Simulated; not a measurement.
# Run report: YTi₁₁O₂₄ (charge −1), field-gradient calculation (part 2 of 2)

Continued. System: YTi₁₁O₂₄ (defect cell, 36 atoms in the cell, total charge −1). Method: DFT, PBE, plane waves, PAW, no spin polarisation; cutoff 420 eV, 3×3×2 k-mesh, Fermi–Dirac smearing of 0.01 eV. The structure derives from an entry of the Crystallography Open Database. Some settings of this run were made unusual or wrong on purpose.

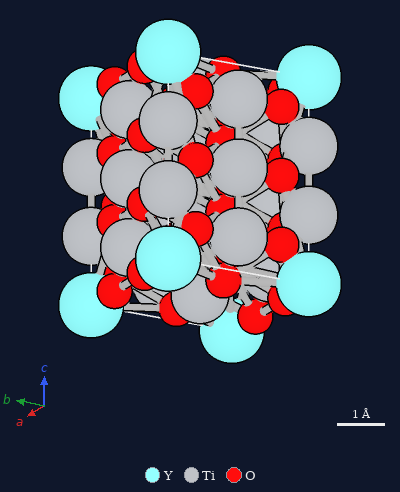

Figure 1. The structure (ball-and-stick view of the cell of the calculation, seen at an oblique angle).

Output, continued:
```
  atom  24  O  V_zz =   -26.579519   η = 0.2570   by run symmetry: allowed   C_q = +16.4400 MHz
            electrostatic potential = -690.897713 V   contact ρ = 2167.205033 e/Å³
  atom  25  O  V_zz =   +26.043568   η = 0.8984   by run symmetry: allowed   C_q = -16.1085 MHz
            electrostatic potential = -689.835713 V   contact ρ = 2164.188696 e/Å³
  atom  26  O  V_zz =   -34.051852   η = 0.6134   by run symmetry: allowed   C_q = +21.0618 MHz
            electrostatic potential = -690.534292 V   contact ρ = 2164.010805 e/Å³
  atom  27  O  V_zz =   -34.051852   η = 0.6134   by run symmetry: allowed   C_q = +21.0618 MHz
            electrostatic potential = -690.534292 V   contact ρ = 2164.010805 e/Å³
  atom  28  O  V_zz =   -30.925585   η = 0.7073   by run symmetry: allowed   C_q = +19.1281 MHz
            electrostatic potential = -690.173585 V   contact ρ = 2163.954226 e/Å³
  atom  29  O  V_zz =   -33.771683   η = 0.6052   by run symmetry: allowed   C_q = +20.8885 MHz
            electrostatic potential = -690.602612 V   contact ρ = 2164.737652 e/Å³
  atom  30  O  V_zz =   -33.771683   η = 0.6052   by run symmetry: allowed   C_q = +20.8885 MHz
            electrostatic potential = -690.602612 V   contact ρ = 2164.737652 e/Å³
  atom  31  O  V_zz =   -33.012033   η = 0.6738   by run symmetry: allowed   C_q = +20.4187 MHz
            electrostatic potential = -690.228917 V   contact ρ = 2164.746350 e/Å³
  atom  32  O  V_zz =   -34.025374   η = 0.6884   by run symmetry: allowed   C_q = +21.0454 MHz
            electrostatic potential = -690.796191 V   contact ρ = 2164.047428 e/Å³
  atom  33  O  V_zz =   -33.012033   η = 0.6738   by run symmetry: allowed   C_q = +20.4187 MHz
            electrostatic potential = -690.228917 V   contact ρ = 2164.746350 e/Å³
  atom  34  O  V_zz =   -26.579519   η = 0.2570   by run symmetry: allowed   C_q = +16.4400 MHz
            electrostatic potential = -690.897713 V   contact ρ = 2167.205033 e/Å³
  atom  35  O  V_zz =   -33.750003   η = 0.6947   by run symmetry: allowed   C_q = +20.8751 MHz
            electrostatic potential = -691.012206 V   contact ρ = 2164.116384 e/Å³
  atom  36  O  V_zz =   -26.579519   η = 0.2570   by run symmetry: allowed   C_q = +16.4400 MHz
            electrostatic potential = -690.897713 V   contact ρ = 2167.205033 e/Å³
--- Band table (eV; the first three rows and the last of 8) ---
  k-point 0: bands = ["-4.6358", "0.5729", "0.7051", "1.0132", "1.5543", "5.1532", "5.7970", "5.9522", "6.2174", "7.2259", "10.3890", "11.2590", "14.8941", "14.9099", "17.6570", "17.8672", "19.8048", "19.8265", "20.1109", "20.1748", "20.2035", "20.2317", "21.7491", "21.8035", "22.2200", "22.5567", "24.3943", "24.4013", "24.5148", "24.5685", "25.9974", "26.0353", "32.0473", "32.0885", "32.6779", "32.7529", "33.0150", "33.1325", "33.2120", "33.2702",
      "34.0000", "34.0618", "35.8720", "36.2146", "36.2594", "36.3303", "39.9110", "40.9319", "42.6930", "42.8222", "44.4611", "45.9539", "46.1099", "46.5045", "46.5280", "46.5657", "46.6187", "47.1649", "47.1774", "47.1872", "47.1936", "47.3199", "47.3348", "49.0829", "49.0958", "52.7356", "52.9115", "53.5585", "53.6697", "55.8689", "55.9924", "56.6285", "56.6881", "56.7598", "56.8069", "57.0178", "57.1008", "57.2956", "57.3713", "57.5948",
      "58.3617", "58.5078", "58.8378", "59.0396", "59.1050", "59.1529", "59.7796", "60.0688", "60.6742", "60.7666", "60.9327", "61.0903", "63.4806", "63.5934", "63.9219", "64.6767", "64.9029", "66.1530", "69.3005", "69.7309", "72.2988", "73.9042", "74.0666", "74.2205", "74.4598", "75.4636", "75.8600", "76.1691", "76.5292", "77.0705", "77.1059", "79.3801", "79.7206", "80.7215", "81.2921", "81.3355", "81.4066", "81.4203", "81.9010", "82.0685",
      "82.1753", "82.5325", "82.7574", "82.8328", "82.9323", "83.4267", "83.7657", "84.1353", "84.3477", "85.2072", "85.2870", "85.6704", "85.9457", "86.1553", "86.2693", "86.6771", "87.0872", "87.1648", "87.2687", "87.4801", "87.5856", "88.1106", "88.8695", "88.9009", "89.1368", "89.6104", "89.9577", "90.3728", "92.0851", "92.6530", "93.3056", "93.4811", "93.7933", "94.6373", "94.7542", "94.9359", "94.9669", "95.1538", "95.3385", "95.5072",
      "95.8082", "95.8801", "96.0448", "96.7417", "98.8894", "98.9341", "99.2491", "99.3296", "99.4207", "100.0673", "100.2134", "100.2964", "101.9099", "101.9692", "102.5937", "103.0531", "103.1682", "103.7665", "104.2890", "105.2430"]
  k-point 1: bands = ["-3.1914", "-3.1267", "1.8357", "1.9133", "2.1081", "2.5740", "6.4514", "6.6181", "8.0642", "8.7954", "11.8191", "12.6356", "13.7100", "14.2370", "16.0103", "16.0291", "16.4836", "16.5354", "17.0003", "17.8361", "20.8764", "20.9605", "21.1112", "21.1513", "25.5923", "25.8638", "26.6141", "26.8858", "28.4959", "28.5348", "29.2736", "29.3926", "29.5961", "29.6621", "32.1058", "32.1928", "32.3725", "32.7696", "32.7705", "33.1705",
      "33.1709", "33.2357", "35.5023", "35.5305", "35.5560", "36.5403", "36.5793", "37.0509", "37.4468", "38.5526", "45.7060", "46.1438", "47.5819", "48.0143", "48.7095", "49.1681", "50.1002", "50.2898", "50.3855", "50.4393", "50.5674", "50.5942", "50.8652", "50.9776", "50.9898", "51.0030", "51.0792", "51.1891", "52.8488", "52.9550", "53.0266", "53.0599", "53.0684", "53.2097", "53.6996", "53.7112", "54.0526", "54.4095", "54.4712", "54.9365",
      "56.8239", "56.9129", "57.4401", "57.7474", "62.8875", "63.0975", "63.1537", "63.3681", "63.8830", "63.9489", "65.6562", "65.6818", "65.7647", "66.0967", "66.3754", "66.4123", "66.8082", "68.0489", "69.1038", "70.1591", "70.2065", "70.4982", "70.7530", "71.0606", "71.1103", "71.9892", "73.5768", "76.2370", "76.8300", "77.5623", "77.7415", "78.1474", "78.3377", "78.3978", "78.8527", "79.1781", "79.9690", "80.0256", "80.0829", "80.7538",
      "81.9363", "82.3414", "82.9193", "82.9743", "83.7615", "83.7921", "83.9962", "84.4892", "85.6521", "85.7247", "86.1107", "86.2814", "86.4991", "87.0373", "87.0451", "87.2305", "87.8179", "88.3955", "88.7989", "89.2302", "89.2910", "89.2953", "89.3987", "89.8892", "90.0894", "90.4611", "90.5539", "90.9029", "90.9366", "91.0919", "91.1113", "91.4660", "93.1579", "94.3163", "94.8231", "95.3433", "95.6215", "95.8221", "95.9707", "96.0971",
      "96.4623", "96.6150", "96.9782", "97.4289", "98.3899", "99.2584", "99.5050", "99.5495", "99.6607", "99.7365", "100.7032", "101.1905", "101.3133", "101.5509", "101.8853", "103.0881", "103.1474", "104.9017", "105.7602", "106.0988"]
  k-point 2: bands = ["-3.6430", "-1.1201", "1.4946", "1.9266", "2.3720", "3.7129", "4.3404", "4.8189", "6.8671", "7.4437", "8.9760", "9.8075", "15.7997", "18.2027", "18.4217", "18.4472", "18.7190", "20.4253", "20.6224", "20.9196", "21.0678", "22.5441", "22.7602", "22.9608", "23.0621", "23.1722", "23.5321", "23.7929", "24.6908", "24.7059", "26.6191", "27.0672", "27.4159", "29.9541", "30.0614", "30.7040", "31.8263", "32.6786", "32.6997", "32.7868",
      "33.2231", "33.2734", "33.9121", "35.3537", "36.7302", "38.8785", "40.1366", "41.4106", "44.1080", "45.1414", "45.2053", "45.5090", "45.5626", "45.6039", "46.0646", "46.1315", "46.3809", "46.4317", "46.6541", "46.7166", "46.9153", "48.7378", "50.1322", "50.3570", "50.6713", "50.7914", "50.9750", "51.1566", "53.3336", "53.4072", "53.6577", "53.8032", "56.5096", "57.1899", "57.1998", "57.4714", "57.7393", "58.2132", "58.6450", "58.7213",
      "58.8148", "58.8489", "59.0075", "59.0709", "59.2948", "60.3230", "60.4513", "60.7461", "62.5322", "63.1372", "63.2127", "64.5673", "64.6288", "65.0124", "65.1591", "67.1859", "67.5262", "67.7212", "68.7297", "69.0465", "72.8480", "73.2836", "73.3184", "73.3444", "73.6142", "74.3276", "74.3514", "75.2340", "75.4733", "75.5016", "75.5534", "75.7197", "76.2549", "78.1658", "78.2251", "79.4447", "79.7365", "81.1440", "81.4988", "82.5124",
      "82.8990", "83.3342", "83.5113", "83.9138", "84.0365", "84.2993", "84.7299", "85.0611", "85.2660", "85.4182", "85.7133", "85.8730", "86.5008", "86.8661", "87.1114", "87.4821", "87.6261", "87.7175", "88.0544", "88.1815", "88.2576", "89.1395", "89.3218", "89.6477", "89.6701", "90.0701", "90.6628", "91.5948", "91.7184", "91.8835", "92.1274", "92.2783", "93.0435", "93.1844", "94.0689", "94.0876", "94.3725", "94.6699", "94.6991", "95.9659",
      "95.9963", "96.5112", "97.3385", "97.8074", "97.8382", "98.7514", "99.1074", "99.1336", "99.5368", "100.8039", "100.9323", "101.0758", "101.4523", "102.4496", "102.7816", "103.3624", "103.6345", "103.9927", "104.7927", "104.8601"]
  k-point 7: bands = ["-1.2658", "-1.2136", "0.9409", "1.0834", "1.2609", "1.6323", "3.4531", "3.6811", "9.7381", "10.2332", "11.3742", "12.3142", "12.6388", "12.9054", "14.2104", "14.8839", "20.4343", "20.6332", "20.7397", "20.7951", "22.4904", "22.6444", "22.7663", "22.9322", "28.0498", "28.1120", "28.1877", "28.2455", "28.8457", "29.1604", "29.2511", "29.3889", "29.6766", "29.6940", "29.8361", "29.8771", "29.8935", "30.1454", "30.1593", "30.4004",
      "30.6546", "31.2135", "31.7082", "31.9918", "32.3093", "32.6147", "33.9036", "34.9586", "42.8787", "43.0447", "43.3826", "43.6112", "44.5623", "45.3356", "45.6065", "45.9517", "46.7740", "47.4279", "51.0546", "51.1563", "51.4458", "51.7098", "51.7456", "51.8998", "53.1017", "53.3584", "53.5541", "53.6045", "54.4780", "54.5088", "55.4266", "55.8222", "55.8417", "55.8939", "56.4003", "56.4029", "56.6079", "56.6901", "56.9784", "57.4144",
      "58.8648", "59.1794", "60.7366", "60.8819", "61.0459", "61.3051", "61.9488", "62.3037", "62.9311", "63.8888", "64.2199", "64.5800", "64.8261", "65.1237", "65.9143", "66.1310", "67.2051", "67.3407", "69.2679", "69.4031", "69.5694", "70.0355", "70.8495", "71.1685", "71.1700", "71.2889", "73.3158", "74.3182", "76.3044", "76.8066", "77.2431", "77.2837", "77.5204", "77.5482", "77.8473", "77.8657", "78.5138", "78.7067", "79.2924", "79.5509",
      "79.8371", "80.6031", "82.6919", "83.0621", "83.2938", "84.7075", "84.7801", "85.4446", "85.8419", "87.0274", "87.1108", "87.1656", "87.6410", "87.7849", "87.9640", "87.9769", "88.3628", "88.5056", "88.9745", "89.8180", "89.9225", "90.0358", "90.0669", "90.8764", "90.8985", "91.4125", "91.4343", "91.5566", "92.5286", "92.7429", "92.7464", "92.9921", "93.0856", "93.3770", "93.4579", "93.5747", "93.7096", "94.1407", "94.9628", "95.2699",
      "95.6339", "97.0593", "97.6472", "98.5671", "99.1286", "99.7005", "99.8705", "101.0496", "101.0916", "101.7658", "102.0326", "102.3007", "102.3010", "102.8562", "103.0390", "103.4297", "104.0718", "104.2941", "106.2400", "106.3874"]
--- Löwdin populations: 36 sites ---
  site symbol       q [e]
     0      Y      9.9448
     1     Ti     12.8000
     2     Ti     12.8000
     3     Ti     12.6844
     4     Ti     12.6911
     5     Ti     12.6911
     6     Ti     12.8547
     7     Ti     12.6551
     8     Ti     12.8547
     9     Ti     12.8274
    10     Ti     12.6491
    11     Ti     12.8274
    12      O      5.4826
    13      O      5.5051
    14      O      5.5051
    15      O      5.5169
    16      O      5.5028
    17      O      5.5028
    18      O      5.5090
    19      O      5.5139
    20      O      5.5090
    21      O      5.5531
    22      O      5.5135
    23      O      5.5531
    24      O      5.4826
    25      O      5.5051
    26      O      5.5051
    27      O      5.5169
    28      O      5.5028
    29      O      5.5028
    30      O      5.5090
    31      O      5.5139
    32      O      5.5090
    33      O      5.5531
    34      O      5.5135
    35      O      5.5531
  spilling = 0.018703 (of n_electrons = 288.000000)
```

File populations.tsv:
```
# site	symbol	l	j	q
# orbitals = lowdin
# n_electrons = 288.000000
# spilling = 0.018703
0	Y	0_4S	-	1.068998
0	Y	0_5S	-	0.447382
0	Y	1_4P	-	3.376082
0	Y	2_4D	-	5.052300
1	Ti	0_3S	-	1.189697
1	Ti	0_4S	-	0.761935
1	Ti	1_3P	-	4.639452
1	Ti	2_3D	-	6.208875
2	Ti	0_3S	-	1.189697
2	Ti	0_4S	-	0.761935
2	Ti	1_3P	-	4.639452
2	Ti	2_3D	-	6.208875
3	Ti	0_3S	-	1.134904
3	Ti	0_4S	-	0.801975
3	Ti	1_3P	-	4.583121
3	Ti	2_3D	-	6.164409
4	Ti	0_3S	-	1.147181
4	Ti	0_4S	-	0.790142
4	Ti	1_3P	-	4.590959
4	Ti	2_3D	-	6.162812
5	Ti	0_3S	-	1.147181
5	Ti	0_4S	-	0.790142
5	Ti	1_3P	-	4.590959
5	Ti	2_3D	-	6.162812
6	Ti	0_3S	-	1.169945
6	Ti	0_4S	-	0.783668
6	Ti	1_3P	-	4.651614
6	Ti	2_3D	-	6.249445
7	Ti	0_3S	-	1.154152
7	Ti	0_4S	-	0.796391
7	Ti	1_3P	-	4.532465
7	Ti	2_3D	-	6.172094
8	Ti	0_3S	-	1.169945
8	Ti	0_4S	-	0.783668
8	Ti	1_3P	-	4.651614
8	Ti	2_3D	-	6.249445
9	Ti	0_3S	-	1.174280
9	Ti	0_4S	-	0.759457
9	Ti	1_3P	-	4.633809
9	Ti	2_3D	-	6.259882
10	Ti	0_3S	-	1.156356
10	Ti	0_4S	-	0.793210
10	Ti	1_3P	-	4.522924
10	Ti	2_3D	-	6.176605
11	Ti	0_3S	-	1.174280
11	Ti	0_4S	-	0.759457
11	Ti	1_3P	-	4.633809
11	Ti	2_3D	-	6.259882
12	O	0_2S	-	0.990054
12	O	1_2P	-	4.492521
13	O	0_2S	-	1.086526
13	O	1_2P	-	4.418595
14	O	0_2S	-	1.086526
14	O	1_2P	-	4.418595
15	O	0_2S	-	1.101599
15	O	1_2P	-	4.415287
16	O	0_2S	-	1.102636
16	O	1_2P	-	4.400124
17	O	0_2S	-	1.102636
17	O	1_2P	-	4.400124
18	O	0_2S	-	1.104149
18	O	1_2P	-	4.404886
19	O	0_2S	-	1.103321
19	O	1_2P	-	4.410572
20	O	0_2S	-	1.104149
20	O	1_2P	-	4.404886
21	O	0_2S	-	1.062857
21	O	1_2P	-	4.490241
22	O	0_2S	-	1.093842
22	O	1_2P	-	4.419707
23	O	0_2S	-	1.062857
23	O	1_2P	-	4.490241
24	O	0_2S	-	0.990054
24	O	1_2P	-	4.492521
25	O	0_2S	-	1.086526
25	O	1_2P	-	4.418595
26	O	0_2S	-	1.086526
26	O	1_2P	-	4.418595
27	O	0_2S	-	1.101599
27	O	1_2P	-	4.415287
28	O	0_2S	-	1.102636
28	O	1_2P	-	4.400124
29	O	0_2S	-	1.102636
29	O	1_2P	-	4.400124
30	O	0_2S	-	1.104149
30	O	1_2P	-	4.404886
31	O	0_2S	-	1.103321
31	O	1_2P	-	4.410572
32	O	0_2S	-	1.104149
32	O	1_2P	-	4.404886
33	O	0_2S	-	1.062857
33	O	1_2P	-	4.490241
34	O	0_2S	-	1.093842
34	O	1_2P	-	4.419707
35	O	0_2S	-	1.062857
35	O	1_2P	-	4.490241
```

Time and hardware: the run behind this (36 atoms in its input) took 2.1 min on one thread of Arm Neoverse V2. Launch command: `dft run input.yaml --threads 1 --pin off --max-ram 3072MiB --backend cpu --events-out ev --progress --plain --runs-dir out`. The host was shared, so the time is rough. The program was a development build.
